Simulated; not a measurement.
# A look at amorphous germanium

Amorphous germanium at 5.25 g/cm³. 61 atoms were melted at 3500 K with Tersoff's potential (1989) and cooled to 500 K at 3 K/ps; the structure is a snapshot at 500 K. The density was set from the start. The frame is the periodic cell.

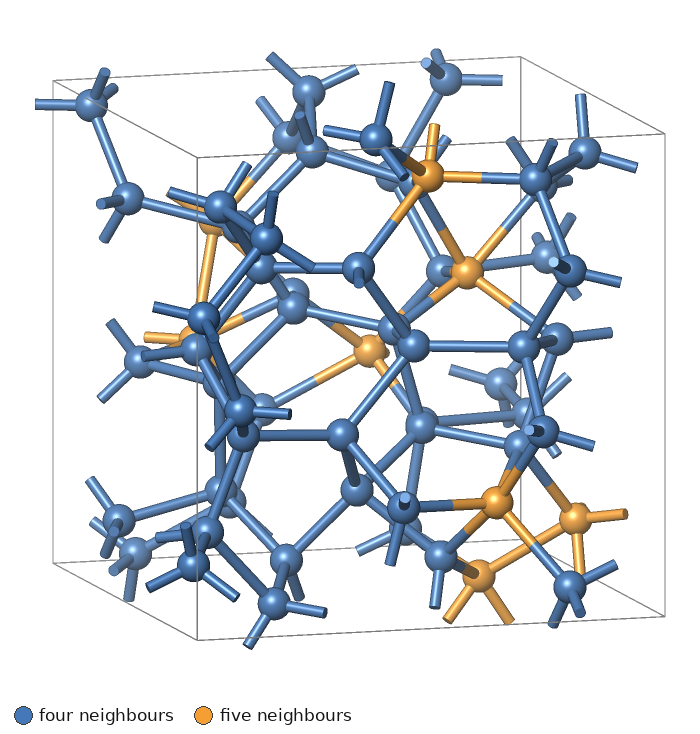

87 % of the atoms have four neighbours and 13 % five. Sticks that end in the air lead to the next copy of the cell.

Values given without a source come from calculations.

Measured cost: 24 s on 4 threads of Arm Neoverse V2, shared host (SCF, PBE, Ge, 61 atoms, k-mesh 1×1×1, cutoff 420 eV).
